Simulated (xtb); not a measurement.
## Run report: C5H12InN, molecular dynamics (part 1 of 2)

The run: molecular dynamics of C5H12InN (In(NCMe)Me3). Method and program: GFN2-xTB (xtb 6.7.1).

The starting geometry was optimised with GFN2-xTB.

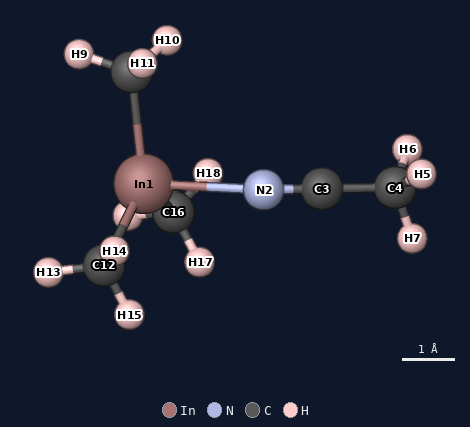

The input geometry (ball-and-stick view, seen on its broad side; atoms are numbered from 1 in the order of the input). Sticks mark near contacts.

## Input (mol.coord)
```
$coord
      0.065592393786      0.258533431110     -2.415391240713  in
      0.096810669365      0.902098560113      2.143346267812  n
     -0.027608898681      0.187593112392      4.180206468501  c
     -0.179864132542     -0.667829212443      6.738442106974  c
      0.736426270767      0.694701117935      7.980729164042  h
      0.762164340584     -2.490602340473      6.906930088246  h
     -2.156479864378     -0.867781133689      7.278544730654  h
      4.270157432033      0.145735678731     -2.750855422356  c
      4.844445201307     -0.065044373210     -4.717587886561  h
      5.039578320936     -1.437382382174     -1.682045223529  h
      5.088465535780      1.889631638320     -2.025125001455  h
     -2.062371503372      3.775143673687     -3.340431075978  c
     -2.307941413267      3.983504876189     -5.374815735444  h
     -1.042335135821      5.420471518615     -2.640948950948  h
     -3.925339106073      3.733513007162     -2.465166626836  h
     -2.029830419506     -3.394836291106     -2.003487637328  c
     -3.824786778981     -3.096694200424     -1.038328916437  h
     -0.920712362440     -4.754305265162     -0.924000485897  h
     -2.426389446758     -4.216451415571     -3.849995725484  h
$end
```

## File .CHRG
```
0
```

## File .UHF
```
0
```

## File xcontrol
```
$md
   temp=200
   time=0.2
   step=2
   dump=20
   hmass=1
   shake=0
   nvt=false
$end
```

Machine: 1 thread of Intel Xeon (Granite Rapids), 64 GiB of memory available, shared host.

Launched with:
```bash
xtb mol.coord -I xcontrol --md | tee run.log
```

## Log
```
* xtb version 6.7.1
   ID    Z sym.   atoms
    1   49 in     1
    2    7 n      2
    3    6 c      3, 4, 8, 12, 16
    4    1 h      5-7, 9-11, 13-15, 17-19

           -------------------------------------------------
          |                Calculation Setup                |
           -------------------------------------------------

          program call               : xtb mol.coord -I xcontrol --md
          coordinate file            : mol.coord
          omp threads                :                     1

           -------------------------------------------------
          |                 G F N 2 - x T B                 |
           -------------------------------------------------

      * Hamiltonian:
        H0-scaling (s, p, d)           1.850000    2.230000    2.230000
        zeta-weighting                 0.500000
      * Dispersion:
        s8                             2.700000
        a1                             0.520000
        a2                             5.000000
        s9                             5.000000
      * Repulsion:
        kExp                           1.500000    1.000000
        rExp                           1.000000
      * Coulomb:
        alpha                          2.000000
        third order                    shell-resolved
        anisotropic                    true
        a3                             3.000000
        a5                             4.000000
        cn-shift                       1.200000
        cn-exp                         4.000000
        max-rad                        5.000000

          ...................................................
          :                      SETUP                      :
          :.................................................:
          :  # basis functions                  46          :
          :  # atomic orbitals                  45          :
          :  # shells                           27          :
          :  # electrons                        40          :
          :  max. iterations                   250          :
          :  Hamiltonian                  GFN2-xTB          :
          :  restarted?                      false          :
          :  GBSA solvation                  false          :
          :  PC potential                    false          :
          :  electronic temp.          300.0000000     K    :
          :  accuracy                    1.0000000          :
          :  -> integral cutoff          0.2500000E+02      :
          :  -> integral neglect         0.1000000E-07      :
          :  -> SCF convergence          0.1000000E-05 Eh   :
          :  -> wf. convergence          0.1000000E-03 e    :
          :  Broyden damping             0.4000000          :
          :  net charge                          0          :
          :  unpaired electrons                  0          :
          ...................................................

 iter      E             dE          RMSdq      gap      omega  full diag
   1    -21.1262713 -0.211263E+02  0.644E+00    4.28       0.0  T
   2    -21.1974034 -0.711322E-01  0.444E+00    4.14       1.0  T
   3    -21.1850257  0.123777E-01  0.350E+00    3.02       1.0  T
   4    -21.1973858 -0.123601E-01  0.135E+00    2.17       1.0  T
   5    -21.2021198 -0.473400E-02  0.910E-01    2.60       1.0  T
   6    -21.2072771 -0.515726E-02  0.282E-01    2.65       1.0  T
   7    -21.2072875 -0.104608E-04  0.583E-02    2.67       1.0  T
   8    -21.2072913 -0.378193E-05  0.289E-02    2.68       1.0  T
   9    -21.2072925 -0.120011E-05  0.779E-03    2.68       2.9  T
  10    -21.2072926 -0.797238E-07  0.173E-03    2.68      13.2  T
  11    -21.2072926 -0.279502E-08  0.594E-04    2.68      38.6  T
  12    -21.2072926 -0.351363E-10  0.115E-04    2.68     199.8  T

   *** convergence criteria satisfied after 12 iterations ***

         #    Occupation            Energy/Eh            Energy/eV
      -------------------------------------------------------------
         1        2.0000           -0.6864075             -18.6781
       ...           ...                  ...                  ...
        14        2.0000           -0.4375729             -11.9070
        15        2.0000           -0.4369499             -11.8900
        16        2.0000           -0.4356020             -11.8533
        17        2.0000           -0.4348235             -11.8322
        18        2.0000           -0.4330354             -11.7835
        19        2.0000           -0.3452158              -9.3938
        20        2.0000           -0.3447122              -9.3801 (HOMO)
        21                         -0.2463291              -6.7030 (LUMO)
        22                         -0.2440525              -6.6410
        23                         -0.1805133              -4.9120
        24                         -0.0517952              -1.4094
        25                          0.0552306               1.5029
       ...                                ...                  ...
        45                          1.1539348              31.4002
      -------------------------------------------------------------
                  HL-Gap            0.0983830 Eh            2.6771 eV
             Fermi-level           -0.2955207 Eh           -8.0415 eV

 SCC (total)                   0 d,  0 h,  0 min,  0.008 sec
 SCC setup                      ...        0 min,  0.000 sec (  0.863%)
 Dispersion                     ...        0 min,  0.000 sec (  0.922%)
 classical contributions        ...        0 min,  0.000 sec (  0.265%)
 integral evaluation            ...        0 min,  0.001 sec ( 14.765%)
 iterations                     ...        0 min,  0.004 sec ( 47.801%)
 molecular gradient             ...        0 min,  0.003 sec ( 34.524%)
 printout                       ...        0 min,  0.000 sec (  0.764%)

         :::::::::::::::::::::::::::::::::::::::::::::::::::::
         ::                     SUMMARY                     ::
         :::::::::::::::::::::::::::::::::::::::::::::::::::::
         :: total energy             -20.864500508909 Eh    ::
         :: gradient norm              0.000044284063 Eh/a0 ::
         :: HOMO-LUMO gap              2.677138958085 eV    ::
         ::.................................................::
         :: SCC energy               -21.207210292872 Eh    ::
         :: -> isotropic ES            0.024539831754 Eh    ::
         :: -> anisotropic ES          0.005541132730 Eh    ::
         :: -> anisotropic XC          0.024131338586 Eh    ::
         :: -> dispersion             -0.010353937874 Eh    ::
         :: repulsion energy           0.342709783963 Eh    ::
         :: add. restraining           0.000000000000 Eh    ::
         :: total charge              -0.000000000000 e     ::
         :::::::::::::::::::::::::::::::::::::::::::::::::::::

           -------------------------------------------------
          |                Property Printout                |
           -------------------------------------------------

    * Orbital Energies and Occupations

         #    Occupation            Energy/Eh            Energy/eV
      -------------------------------------------------------------
         1        2.0000           -0.6864075             -18.6781
       ...           ...                  ...                  ...
         8        2.0000           -0.5413401             -14.7306
         9        2.0000           -0.5066142             -13.7857
        10        2.0000           -0.5004139             -13.6170
        11        2.0000           -0.4958670             -13.4932
        12        2.0000           -0.4565987             -12.4247
        13        2.0000           -0.4399386             -11.9713
        14        2.0000           -0.4375729             -11.9070
        15        2.0000           -0.4369499             -11.8900
        16        2.0000           -0.4356020             -11.8533
        17        2.0000           -0.4348235             -11.8322
        18        2.0000           -0.4330354             -11.7835
        19        2.0000           -0.3452158              -9.3938
        20        2.0000           -0.3447122              -9.3801 (HOMO)
        21                         -0.2463291              -6.7030 (LUMO)
        22                         -0.2440525              -6.6410
        23                         -0.1805133              -4.9120
        24                         -0.0517952              -1.4094
        25                          0.0552306               1.5029
        26                          0.0606938               1.6516
        27                          0.0711942               1.9373
        28                          0.0794431               2.1618
        29                          0.0914908               2.4896
        30                          0.1315291               3.5791
        31                          0.1787542               4.8641
       ...                                ...                  ...
        45                          1.1539348              31.4002
      -------------------------------------------------------------
                  HL-Gap            0.0983830 Eh            2.6771 eV
             Fermi-level           -0.2955207 Eh           -8.0415 eV

     #   Z          covCN         q      C6AA      α(0)
     1  49 in       3.187     0.015   282.261    31.699
     2   7 n        1.562    -0.131    24.035     7.185
     3   6 c        1.891     0.139    27.723     8.504
     4   6 c        3.754    -0.110    22.656     6.787
     5   1 h        0.925     0.099     1.797     2.096
     6   1 h        0.925     0.101     1.774     2.083
     7   1 h        0.925     0.100     1.782     2.088
     8   6 c        3.618    -0.161    24.163     7.090
     9   1 h        0.925     0.029     2.600     2.522
    10   1 h        0.925     0.030     2.592     2.518
    11   1 h        0.925     0.033     2.539     2.492
    12   6 c        3.619    -0.159    24.122     7.083
    13   1 h        0.925     0.030     2.593     2.518
    14   1 h        0.925     0.036     2.501     2.473
    15   1 h        0.925     0.034     2.535     2.490
    16   6 c        3.616    -0.164    24.232     7.102
    17   1 h        0.925     0.026     2.644     2.543
    18   1 h        0.925     0.025     2.663     2.552
    19   1 h        0.925     0.028     2.615     2.529

 Mol. C6AA /au·bohr⁶  :       4179.925693
 Mol. C8AA /au·bohr⁸  :     178401.910875
 Mol. α(0) /au        :        104.352432

Wiberg/Mayer (AO) data.
largest (>0.10) Wiberg bond orders for each atom

 ---------------------------------------------------------------------------
     #   Z sym  total        # sym  WBO       # sym  WBO       # sym  WBO
```

Cost: the xtb run behind this (19 atoms in its input) needed 0.73 s on one thread of Intel Xeon 6975P-C (Granite Rapids). The machine was shared with other jobs, which can slow a run.
